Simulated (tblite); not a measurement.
Geometry relaxation of C₄H₁₁NO₂Si

The run: geometry relaxation of C₄H₁₁NO₂Si. Method and program: GFN2-xTB geometry optimisation, gas phase (tblite 0.8.0).

It belongs to a series of runs on one base structure; here: H on Si replaced by CH=NMe.

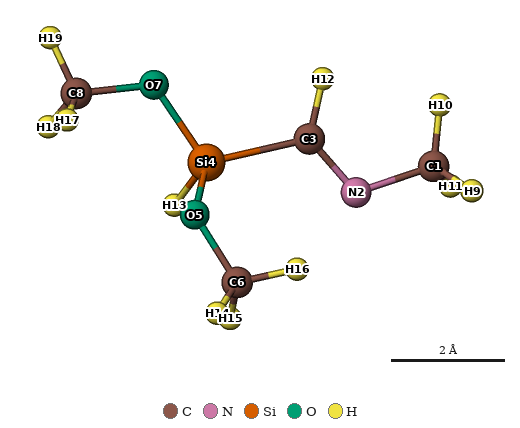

**Figure 1.** The input geometry (ball-and-stick view, seen at a tilt; atoms are numbered from 1 in the order of the input). Bond lengths as drawn: C–H 1.09 to 1.10 Å, C–N 1.28 to 1.48 Å, C–O 1.41 to 1.42 Å, C–Si 1.91 Å, H–Si 1.47 Å and O–Si 1.67 to 1.68 Å.

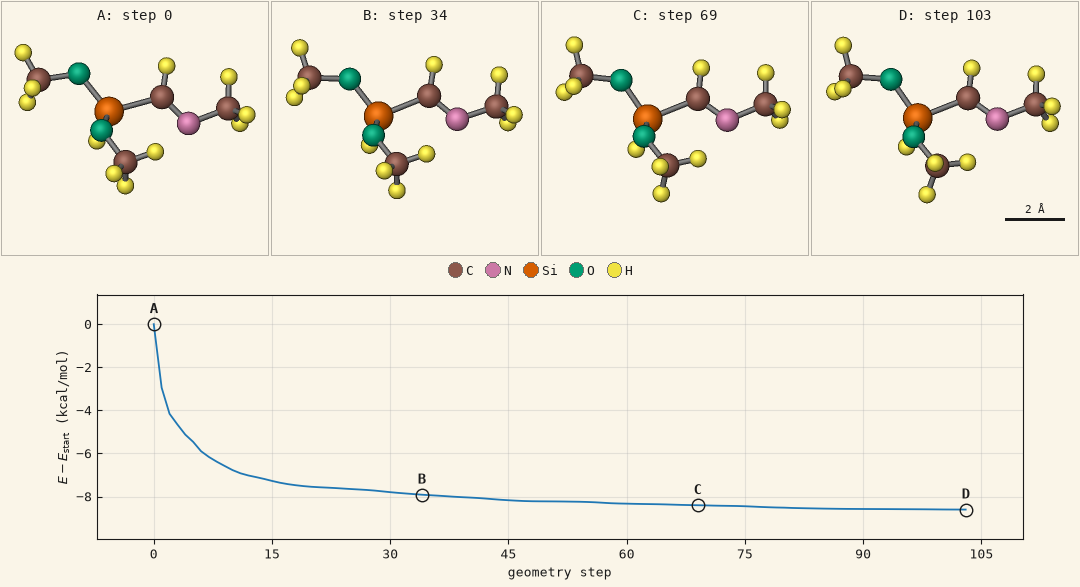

**Figure 2.** Frames of the relaxation (ball-and-stick view, seen at a tilt) above the curves, on which the letters mark them (steps are counted from 0).

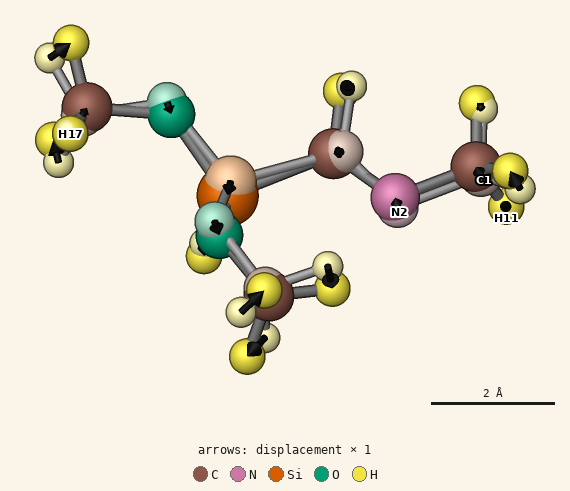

**Figure 3.** Start (faint) and end (solid) with the displacements as black arrows, at true length (ball-and-stick view, seen at a tilt). The two geometries are laid on each other by the best rigid fit. After 103 geometry steps the energy has fallen by 8.61 kcal/mol. The largest force component goes from 2.3 to 0.007 eV/Å. The atom that moves furthest after the best rigid fit is H16 (0.63 Å). By element the largest moves are H 0.63 Å, O 0.29 Å, Si 0.26 Å, C 0.21 Å, N 0.19 Å. Among the contacts that change: Si4–O7 1.672 → 1.615 Å, Si4–O5 1.678 → 1.624 Å, C1–N2 1.477 → 1.431 Å, N2–C3 1.285 → 1.260 Å. Among the angles that change: Si4–O7–C8 118.2° → 128.2°, Si4–O5–C6 117.8° → 127.2°, C3–Si4–O7 111.8° → 102.7°. (Atoms are counted from 1 in the order of the input.)

The input and output of the run follow.

The input
```
{"job": {"kind": "relax", "xc": "GFN2-xTB", "basis": "xTB"}, "charge": 0, "multiplicity": 1}
C      3.287100    -1.007500     0.029800
N      1.901800    -0.659700    -0.347800
C      1.300500     0.082000     0.511600
Si    -0.498500     0.632200     0.181600
O     -1.579800    -0.648200     0.099400
C     -1.279100    -1.716000    -0.793900
O     -1.045600     1.696700     1.349500
C     -2.365700     2.189400     1.238800
H      3.378900    -2.095100     0.110700
H      3.601900    -0.568100     0.984500
H      3.957800    -0.661600    -0.754100
H      1.728700     0.456900     1.448400
H     -0.576700     1.348200    -1.095400
H     -2.140900    -2.378000    -0.835000
H     -1.079800    -1.350800    -1.807100
H     -0.430500    -2.302200    -0.407900
H     -3.105200     1.380700     1.337300
H     -2.519800     2.711700     0.287800
H     -2.544800     2.898600     2.054900
```

The first line tells a small driver script what to run in tblite; the rest is the geometry in Å.

Launched with:
```bash
OMP_NUM_THREADS=1 python <driver script> task.json out
```

What the program printed
```
step      E/eV     max force
  0    -734.51442    2.585
  1    -734.64225    1.513
  2    -734.69474    0.951
  3    -734.71630    0.411
  4    -734.73672    0.287
  5    -734.75133    0.376
  6    -734.77014    0.339
  7    -734.78178    0.225
  8    -734.79131    0.236
  9    -734.79986    0.284
 10    -734.80817    0.263
 11    -734.81458    0.168
 12    -734.81898    0.142
 13    -734.82235    0.131
 14    -734.82593    0.133
 15    -734.82992    0.157
 16    -734.83356    0.135
 17    -734.83638    0.129
 18    -734.83858    0.110
 19    -734.84038    0.089
 20    -734.84175    0.086
 21    -734.84268    0.076
 22    -734.84343    0.071
 23    -734.84426    0.074
 24    -734.84526    0.086
 25    -734.84626    0.082
 26    -734.84716    0.084
 27    -734.84809    0.107
 28    -734.84934    0.123
 29    -734.85095    0.114
 30    -734.85259    0.088
 31    -734.85400    0.092
 32    -734.85527    0.085
 33    -734.85651    0.102
 34    -734.85766    0.074
 35    -734.85864    0.071
 36    -734.85955    0.080
 37    -734.86058    0.104
 38    -734.86166    0.101
 39    -734.86257    0.062
 40    -734.86334    0.059
 41    -734.86419    0.083
 42    -734.86530    0.107
 43    -734.86662    0.109
 44    -734.86785    0.071
 45    -734.86884    0.067
 46    -734.86970    0.067
 47    -734.87042    0.062
 48    -734.87083    0.036
 49    -734.87100    0.033
 50    -734.87110    0.027
 51    -734.87122    0.033
 52    -734.87139    0.028
 53    -734.87165    0.031
 54    -734.87187    0.037
 55    -734.87231    0.064
 56    -734.87296    0.084
 57    -734.87390    0.082
 58    -734.87482    0.051
 59    -734.87535    0.045
 60    -734.87569    0.046
 61    -734.87607    0.050
 62    -734.87637    0.047
 63    -734.87661    0.032
 64    -734.87687    0.040
 65    -734.87726    0.057
 66    -734.87775    0.054
 67    -734.87822    0.052
 68    -734.87857    0.038
 69    -734.87887    0.038
 70    -734.87918    0.041
 71    -734.87963    0.039
 72    -734.87993    0.036
 73    -734.88016    0.046
 74    -734.88042    0.061
 75    -734.88090    0.078
 76    -734.88158    0.079
 77    -734.88232    0.065
 78    -734.88293    0.054
 79    -734.88342    0.043
 80    -734.88375    0.039
 81    -734.88435    0.038
 82    -734.88473    0.039
 83    -734.88506    0.039
 84    -734.88537    0.041
 85    -734.88567    0.033
 86    -734.88590    0.042
 87    -734.88611    0.029
 88    -734.88627    0.027
 89    -734.88635    0.026
 90    -734.88645    0.020
 91    -734.88652    0.021
 92    -734.88658    0.025
 93    -734.88665    0.025
 94    -734.88674    0.022
 95    -734.88683    0.018
 96    -734.88691    0.020
 97    -734.88700    0.021
 98    -734.88710    0.022
 99    -734.88725    0.027
100    -734.88741    0.023
101    -734.88751    0.017
102    -734.88756    0.011
103    -734.88758    0.008
```

Trajectory as extended XYZ (Å, eV, eV/Å), 6 of the 104 frames kept, from step=0 to step=103
```
19
Properties=species:S:1:pos:R:3:forces:R:3 step=0 energy=-734.51442
C     3.2871   -1.0075    0.0298   -0.6770  -0.0710  -0.3250
N     1.9018   -0.6597   -0.3478    0.7110   0.9410   2.3000
C     1.3005    0.0820    0.5116   -0.6480  -0.4730  -1.1640
Si   -0.4985    0.6322    0.1816   -0.8790   0.0130   0.4140
O    -1.5798   -0.6482    0.0994    1.1430   0.4180  -0.4420
C    -1.2791   -1.7160   -0.7939   -0.1280  -0.0470   0.3930
O    -1.0456    1.6967    1.3495    0.0340  -0.8930  -0.9120
C    -2.3657    2.1894    1.2388   -0.1340   0.0340   0.3400
H     3.3789   -2.0951    0.1107   -0.1170   0.1220  -0.1600
H     3.6019   -0.5681    0.9845   -0.1240   0.0450  -0.0670
H     3.9578   -0.6616   -0.7541   -0.0510  -0.0390  -0.1090
H     1.7287    0.4569    1.4484    0.4000  -0.2550  -0.1520
H    -0.5767    1.3482   -1.0954    0.0670  -0.0340  -0.0890
H    -2.1409   -2.3780   -0.8350   -0.2070   0.0410   0.0900
H    -1.0798   -1.3508   -1.8071    0.1500  -0.0280   0.2880
H    -0.4305   -2.3022   -0.4079   -0.1010   0.3350  -0.2830
H    -3.1052    1.3807    1.3373    0.2840   0.1430  -0.1590
H    -2.5198    2.7117    0.2878    0.0650  -0.1690   0.1040
H    -2.5448    2.8986    2.0549    0.2140  -0.0840  -0.0680
19
Properties=species:S:1:pos:R:3:forces:R:3 step=21 energy=-734.84268
C     3.2267   -0.9806    0.0667   -0.0360   0.0050  -0.0080
N     1.8855   -0.5646   -0.1975   -0.0040  -0.0500  -0.0510
C     1.2596    0.1928    0.5893    0.0010  -0.0200  -0.0320
Si   -0.4938    0.6584    0.0745    0.0310  -0.0060  -0.0020
O    -1.4687   -0.6412   -0.0225    0.0210   0.0340  -0.0340
C    -1.2793   -1.7752   -0.8227   -0.0090   0.0020   0.0070
O    -1.0572    1.6067    1.2578   -0.0190  -0.0150  -0.0720
C    -2.3381    2.1731    1.2770   -0.0180   0.0090   0.0100
H     3.2517   -2.0716    0.0741   -0.0050   0.0040   0.0410
H     3.6319   -0.5891    1.0093    0.0290  -0.0030   0.0230
H     3.8447   -0.6501   -0.7696    0.0270   0.0240   0.0280
H     1.7226    0.5577    1.5198    0.0030   0.0100  -0.0090
H    -0.4690    1.3417   -1.2257   -0.0200   0.0010   0.0280
H    -2.1834   -2.3804   -0.7559   -0.0010  -0.0340   0.0110
H    -1.1028   -1.4949   -1.8620   -0.0100   0.0110  -0.0050
H    -0.4197   -2.3501   -0.4740    0.0060   0.0220   0.0120
H    -3.0956    1.3937    1.3678   -0.0170   0.0050   0.0050
H    -2.5207    2.7333    0.3582   -0.0200   0.0140   0.0070
H    -2.4043    2.8495    2.1285    0.0420  -0.0150   0.0410
19
Properties=species:S:1:pos:R:3:forces:R:3 step=41 energy=-734.86419
C     3.2245   -0.9913    0.1286   -0.0100   0.0190   0.0240
N     1.8876   -0.6144   -0.2201    0.0050   0.0320   0.0260
C     1.2331    0.1917    0.4937    0.0400   0.0170   0.0100
Si   -0.5122    0.6797   -0.0406    0.0360  -0.0370  -0.0020
O    -1.4927   -0.6111   -0.1484   -0.0400  -0.0040   0.0200
C    -1.2778   -1.8010   -0.8533   -0.0090   0.0200   0.0060
O    -1.0541    1.6066    1.1674    0.0270   0.0080  -0.0080
C    -2.3191    2.1820    1.3373    0.0310  -0.0110  -0.0110
H     3.2752   -2.0822    0.1703    0.0010   0.0700  -0.0050
H     3.5725   -0.5662    1.0834   -0.0450  -0.0200  -0.0450
H     3.8862   -0.6563   -0.6751   -0.0490  -0.0490   0.0460
H     1.6722    0.6160    1.4124    0.0120  -0.0080  -0.0130
H    -0.4739    1.3774   -1.3304   -0.0340   0.0240   0.0130
H    -2.1397   -2.4444   -0.6709    0.0360  -0.0330  -0.0370
H    -1.1791   -1.6037   -1.9228   -0.0280  -0.0160   0.0200
H    -0.3648   -2.2904   -0.5080   -0.0090   0.0200  -0.0140
H    -3.0856    1.4101    1.4257    0.0130  -0.0030  -0.0330
H    -2.5626    2.8298    0.4925   -0.0070  -0.0160   0.0010
H    -2.2994    2.7771    2.2514    0.0290  -0.0130   0.0020
19
Properties=species:S:1:pos:R:3:forces:R:3 step=62 energy=-734.87637
C     3.2005   -0.9990    0.1927   -0.0010  -0.0030  -0.0050
N     1.8882   -0.6133   -0.2286   -0.0120   0.0000   0.0140
C     1.2267    0.2384    0.4216    0.0110  -0.0060   0.0140
Si   -0.5312    0.6825   -0.1027    0.0090  -0.0110  -0.0100
O    -1.4932   -0.6286   -0.1524    0.0020  -0.0130  -0.0040
C    -1.2702   -1.8048   -0.8796    0.0030  -0.0070  -0.0140
O    -1.0110    1.6122    1.1275   -0.0010  -0.0190   0.0080
C    -2.2707    2.1697    1.3633    0.0010   0.0070  -0.0140
H     3.2160   -2.0856    0.2926    0.0080   0.0060   0.0180
H     3.5215   -0.5352    1.1374   -0.0340   0.0060  -0.0320
H     3.9038   -0.7334   -0.5986   -0.0120   0.0050   0.0000
H     1.6458    0.7066    1.3281    0.0280  -0.0120  -0.0080
H    -0.5926    1.3788   -1.3919    0.0250  -0.0040   0.0050
H    -2.0355   -2.5272   -0.5932    0.0110   0.0090   0.0190
H    -1.3373   -1.6117   -1.9520   -0.0110   0.0080  -0.0040
H    -0.2782   -2.2055   -0.6633    0.0000   0.0150  -0.0020
H    -3.0388    1.3955    1.3927    0.0070  -0.0020   0.0130
H    -2.5233    2.8833    0.5765   -0.0090   0.0220  -0.0010
H    -2.2302    2.6864    2.3227   -0.0240  -0.0020   0.0020
19
Properties=species:S:1:pos:R:3:forces:R:3 step=82 energy=-734.88473
C     3.1831   -1.0236    0.2150    0.0010  -0.0130   0.0120
N     1.8558   -0.6665   -0.1820    0.0060   0.0150   0.0050
C     1.2332    0.2432    0.4269    0.0050  -0.0070   0.0260
Si   -0.5276    0.6767   -0.0852    0.0010   0.0160   0.0020
O    -1.4764   -0.6419   -0.1341   -0.0050   0.0140  -0.0120
C    -1.2573   -1.7921   -0.9052   -0.0060   0.0160  -0.0040
O    -1.0201    1.6096    1.1370   -0.0350  -0.0110   0.0130
C    -2.2823    2.1674    1.3619   -0.0070   0.0190   0.0000
H     3.2032   -2.0955    0.4153    0.0040  -0.0180  -0.0090
H     3.5359   -0.4789    1.1029    0.0140   0.0160  -0.0320
H     3.8513   -0.8302   -0.6262    0.0000  -0.0060   0.0240
H     1.6990    0.7747    1.2731    0.0210  -0.0110  -0.0040
H    -0.5526    1.3750   -1.3749   -0.0300   0.0010  -0.0110
H    -1.8839   -2.5901   -0.5043    0.0190   0.0190  -0.0030
H    -1.5303   -1.5999   -1.9445   -0.0130  -0.0290  -0.0180
H    -0.2065   -2.0830   -0.8672    0.0020  -0.0040   0.0160
H    -3.0607    1.4035    1.3301    0.0210  -0.0100   0.0030
H    -2.5044    2.9254    0.6074    0.0090   0.0000  -0.0120
H    -2.2692    2.6352    2.3470   -0.0060  -0.0070   0.0050
19
Properties=species:S:1:pos:R:3:forces:R:3 step=103 energy=-734.88758
C     3.1786   -1.0383    0.2149   -0.0030  -0.0030   0.0000
N     1.8468   -0.6785   -0.1653    0.0020   0.0020  -0.0050
C     1.2390    0.2453    0.4378   -0.0020  -0.0030   0.0030
Si   -0.5215    0.6906   -0.0725    0.0010  -0.0010  -0.0020
O    -1.4762   -0.6201   -0.1667    0.0000  -0.0010   0.0020
C    -1.2482   -1.7838   -0.9142    0.0020   0.0010   0.0020
O    -1.0325    1.5916    1.1671    0.0020   0.0040  -0.0050
C    -2.2949    2.1612    1.3596   -0.0010   0.0010   0.0010
H     3.1896   -2.0999    0.4659   -0.0060  -0.0050   0.0000
H     3.5648   -0.4552    1.0629    0.0020   0.0040   0.0010
H     3.8277   -0.8968   -0.6506   -0.0020  -0.0030  -0.0020
H     1.7248    0.7875    1.2655    0.0020   0.0040   0.0010
H    -0.5467    1.4237   -1.3435   -0.0010  -0.0010  -0.0040
H    -1.8171   -2.5930   -0.4546    0.0000  -0.0010  -0.0030
H    -1.5881   -1.6405   -1.9423    0.0060  -0.0010   0.0010
H    -0.1862   -2.0328   -0.9214    0.0020   0.0070   0.0030
H    -3.0756    1.4018    1.2996   -0.0030   0.0030   0.0050
H    -2.4876    2.9249    0.6027    0.0020  -0.0020   0.0000
H    -2.3067    2.6218    2.3480   -0.0050  -0.0040   0.0020
```

Key numbers

```tsv
quantity	value
outcome	converged
total energy	−734.8876 eV
hardware	1 CPU thread, shared host
wall time	0.69 s
peak memory	0.18 GiB
```

Hardware: one thread of Arm Neoverse V2. The machine was shared with other jobs.
